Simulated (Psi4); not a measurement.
# [AlF4]− (fluoroaluminate): wB97X/6-311+G(d,p)

Aim: the vertical ionisation energy of [AlF4]− (fluoroaluminate) at wB97X/6-311+G**, from 2 runs. 

The results are computed with Psi4 1.11.

5 further runs of the same task are left out: 3 that didn't finish, 2 set aside as unsound or not needed.

## Step 1: The structure to begin with

The species is [AlF4]− (5 atoms), meant as a singlet with charge -1. As SMILES, `[F][Al-]([F])([F])[F]`. The shape is that of a PBE0-D4/def2-TZVPD optimisation.

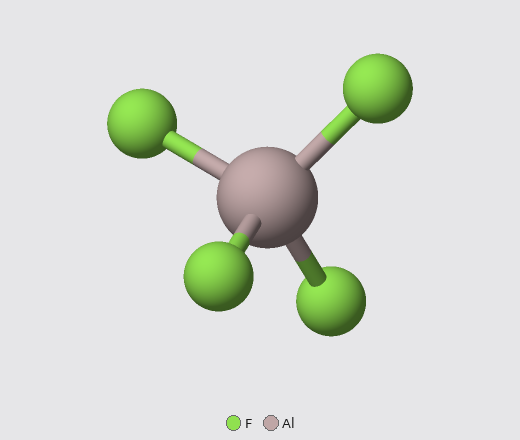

The structure, seen from a chosen angle (fluorine green, aluminium light grey).

## Step 2: A single-point energy at wB97X/6-311+G(d,p)

run.py reads:

```python
import psi4

psi4.set_memory('2200 MB')
psi4.set_num_threads(1)
psi4.core.set_output_file('psi4.out', False)

mol = psi4.geometry("""
-1 1
F     -0.101500    -0.294000     1.660000
Al     0.000000     0.000000     0.000000
F     -1.343000     0.895800    -0.496200
F      0.034500    -1.469900    -0.831000
F      1.409900     0.868100    -0.332800
symmetry c1
""")

options = {'basis': '6-311+G**', 'puream': True, 'e_convergence': 1e-09, 'd_convergence': 1e-08, 'scf_type': 'pk', 'dft_radial_points': 99, 'dft_spherical_points': 590}
psi4.set_options(options)

e_tot = psi4.energy('wb97x')
print(f'total energy {e_tot:.8f} hartree = {e_tot * 27.211386:.5f} eV')
```

Run with:

```
$ python run.py
```

psi4.out:

```text
=> Loading Basis Set <=

    Name: 6-311+G**
    Role: ORBITAL
    Keyword: BASIS

         ---------------------------------------------------------
                                   SCF
                              RKS Reference
                        1 Threads,   2098 MiB Core
         ---------------------------------------------------------

  ==> Geometry <==

    Molecular point group: c1
    Full point group: C1

    Geometry (in Angstrom), charge = -1, multiplicity = 1:

       Center              X                  Y                   Z               Mass
    ------------   -----------------  -----------------  -----------------  -----------------
         F           -0.101481550497    -0.294000000000     1.660000000000    18.998403162730
         AL           0.000018449503     0.000000000000     0.000000000000    26.981538530000
         F           -1.342981550497     0.895800000000    -0.496200000000    18.998403162730
         F            0.034518449503    -1.469900000000    -0.831000000000    18.998403162730
         F            1.409918449503     0.868100000000    -0.332800000000    18.998403162730

  Running in c1 symmetry.

  Rotational constants: A =      0.11666  B =      0.11666  C =      0.11666 [cm^-1]
  Rotational constants: A =   3497.37783  B =   3497.33105  C =   3497.28129 [MHz]
  Nuclear repulsion =  239.890506033856099

  Charge       = -1
  Multiplicity = 1
  Electrons    = 50
  Nalpha       = 25
  Nbeta        = 25

  ==> Algorithm <==

  SCF Algorithm Type is PK.
  DIIS enabled.
  MOM disabled.
  Fractional occupation disabled.
  Guess Type is SAD.
  Energy threshold   = 1.00e-09
  Density threshold  = 1.00e-08
  Integral threshold = 1.00e-12

  ==> Primary Basis <==

  Basis Set: 6-311+G**
    Blend: 6-311+G**
    Number of shells: 54
    Number of basis functions: 118
    Number of Cartesian functions: 123
    Spherical Harmonics?: true
    Max angular momentum: 2

  ==> DFT Potential <==

   => LibXC <=

    Version 7.1.2

   => Composite Functional: WB97X <=

    wB97X Hyb-GGA Exchange-Correlation Functional

    Deriv               =              1
    GGA                 =           TRUE
    Meta                =          FALSE

    Exchange Hybrid     =           TRUE
    MP2 Hybrid          =          FALSE

   => Exchange-Correlation Functionals <=

    1.0000   wB97X range-separated functional

   => Exact (HF) Exchange <=

    0.8423            HF,LR [omega = 0.3000]
    0.1577               HF

   => LibXC Density Thresholds  <==

    XC_HYB_GGA_XC_WB97X:  1.00E-14

   => Molecular Quadrature <=

    Radial Scheme          =       TREUTLER
    Pruning Scheme         =           NONE
    Nuclear Scheme         =       TREUTLER

    Blocking Scheme        =         OCTREE
    BS radius alpha        =              1
    Pruning alpha          =              1
    Radial Points          =             99
    Spherical Points       =            590
    Total Points           =         283634
    Total Blocks           =           2128
    Max Points             =            256
    Max Functions          =            108
    Weights Tolerance      =       1.00E-15

  ==> Integral Setup <==

  Using in-core PK algorithm.
   Calculation information:
      Number of atoms:                   5
      Number of AO shells:              54
      Number of primitives:            101
      Number of atomic orbitals:       123
      Number of basis functions:       118

      Integral cutoff                 1.00e-12
      Number of threads:                 1

  Performing in-core PK
  Using 73952193 doubles for integral storage.
  We computed 851345 shell quartets total.
  Whereas there are 1103355 unique shell quartets.

  Computing range-separated integrals for PK
  We computed 851345 wK shell quartets total.
  Whereas there are 1103355 wK unique shell quartets.

  ==> DiskJK: Disk-Based J/K Matrices <==

    J tasked:                  Yes
    K tasked:                  Yes
    wK tasked:                 Yes
    Omega:               3.000E-01
    Memory [MiB]:             1479
    Schwarz Cutoff:          1E-12

  Cached 14.3% of DFT collocation blocks in 0.090 [GiB].

  Minimum eigenvalue in the overlap matrix is 6.6835432418E-04.
  Reciprocal condition number of the overlap matrix is 1.0035048794E-04.
    Using symmetric orthogonalization.

  ==> Pre-Iterations <==

  SCF Guess: Superposition of Atomic Densities via on-the-fly atomic UHF (no occupation information).

   -------------------------
    Irrep   Nso     Nmo
   -------------------------
     A        118     118
   -------------------------
    Total     118     118
   -------------------------

  ==> Iterations <==

                        Total Energy        Delta E     RMS |[F,P]|

   @RKS iter SAD:  -640.65625272873706   -6.40656e+02   0.00000e+00
   @RKS iter   1:  -641.98457240968719   -1.32832e+00   8.13697e-03 ADIIS/DIIS
   @RKS iter   2:  -641.93306708478019    5.15053e-02   9.50794e-03 ADIIS/DIIS
   @RKS iter   3:  -642.25720599473038   -3.24139e-01   3.54148e-04 ADIIS/DIIS
   @RKS iter   4:  -642.25747882287158   -2.72828e-04   1.17783e-04 ADIIS/DIIS
   @RKS iter   5:  -642.25753521566526   -5.63928e-05   1.72254e-05 DIIS
   @RKS iter   6:  -642.25753694310970   -1.72744e-06   1.81765e-06 DIIS
   @RKS iter   7:  -642.25753700099744   -5.78877e-08   4.35849e-07 DIIS
   @RKS iter   8:  -642.25753700365544   -2.65800e-09   1.02095e-07 DIIS
   @RKS iter   9:  -642.25753700377754   -1.22100e-10   8.89503e-08 DIIS
   @RKS iter  10:  -642.25753700380938   -3.18323e-11   7.07280e-09 DIIS
  Energy and wave function converged.

  ==> Post-Iterations <==

   Electrons on quadrature grid:
      Ntotal   =   50.0000016508 ; deviation = 1.651e-06

    Orbital Energies [Eh]
    ---------------------

    Doubly Occupied:

       1A    -55.858359     2A    -24.499796     3A    -24.499792
       4A    -24.499791     5A    -24.499788     6A     -4.059172
       7A     -2.609685     8A     -2.609685     9A     -2.609684
      10A     -1.081989    11A     -1.064298    12A     -1.064290
      13A     -1.064288    14A     -0.414204    15A     -0.365607
      16A     -0.365605    17A     -0.365604    18A     -0.332222
      19A     -0.332222    20A     -0.323029    21A     -0.323028
      22A     -0.323028    23A     -0.298080    24A     -0.298078
      25A     -0.298076

    Virtual:

      26A      0.192329    27A      0.192329    28A      0.192329
      29A      0.201525    30A      0.343006    31A      0.353136
      32A      0.353140    33A      0.353141    34A      0.462987
      35A      0.462988    36A      0.462990    37A      0.480495
      38A      0.480498    39A      0.535600    40A      0.541065
      41A      0.541070    42A      0.541074    43A      0.564406
      44A      0.564406    45A      0.564408    46A      0.581763
      47A      0.644126    48A      0.644128    49A      0.644128
      50A      0.662075    51A      0.662081    52A      0.662085
      53A      0.827842    54A      0.898962    55A      0.898972
      56A      1.076043    57A      1.076055    58A      1.076064
      59A      1.234409    60A      1.234414    61A      1.234443
      62A      1.601234    63A      1.601236    64A      1.601242
      65A      1.654801    66A      1.654802    67A      1.662404
      68A      1.662411    69A      1.662415    70A      1.710626
      71A      1.710628    72A      1.710630    73A      1.746107
      74A      2.254541    75A      2.254546    76A      2.254552
      77A      2.473220    78A      4.090039    79A      4.090040
      80A      4.090044    81A      4.109939    82A      4.109941
      83A      4.109944    84A      4.110110    85A      4.110111
      86A      4.123368    87A      4.123368    88A      4.123371
      89A      4.138943    90A      4.177236    91A      4.177242
      92A      4.177244    93A      4.267436    94A      4.267437
      95A      4.473078    96A      4.473084    97A      4.473112
      98A      4.847358    99A      6.623380   100A      6.623383
     101A      6.650481   102A      6.650482   103A      6.650486
     104A      6.674909   105A      6.674919   106A      6.674920
     107A      6.734563   108A      6.734567   109A      6.734569
     110A      6.749505   111A      8.582917   112A      8.582924
     113A      8.582958   114A     67.034202   115A     67.034204
     116A     67.034209   117A     67.085213   118A    120.584551

    Final Occupation by Irrep:
              A
    DOCC [    25 ]
    NA   [    25 ]
    NB   [    25 ]

  @RKS Final Energy:  -642.25753700380938

   => Energetics <=

    Nuclear Repulsion Energy =            239.8905060338560986
    One-Electron Energy =               -1385.8908866546416903
    Two-Electron Energy =                 548.5978582972935556
    DFT Exchange-Correlation Energy =     -44.8550146803173462
    Empirical Dispersion Energy =           0.0000000000000000
    VV10 Nonlocal Energy =                  0.0000000000000000
    Total Energy =                       -642.2575370038093752

Computation Completed

Properties will be evaluated at   0.000000,   0.000000,   0.000000 [a0]

Properties computed using the SCF density matrix

 Multipole Moments:

 ------------------------------------------------------------------------------------
     Multipole            Electronic (a.u.)      Nuclear  (a.u.)        Total (a.u.)
 ------------------------------------------------------------------------------------

 L = 1.  Multiply by 2.5417464519 to convert [e a0] to [Debye]
 Dipole X            :          0.0001032            0.0000076            0.0001108
 Dipole Y            :          0.0000051            0.0000000            0.0000051
 Dipole Z            :         -0.0000011           -0.0000000           -0.0000011
 Magnitude           :                                                    0.0001110

 ------------------------------------------------------------------------------------

	total time  =         21 seconds =       0.35 minutes
```

The script printed:

```text
total energy -642.25753700 hartree = -17476.71775 eV
```

It took 23 s on 1 thread of Intel Xeon Platinum 8488C (Sapphire Rapids), shared host; peak memory 0.87 GiB.

[end of part 1 of 2]
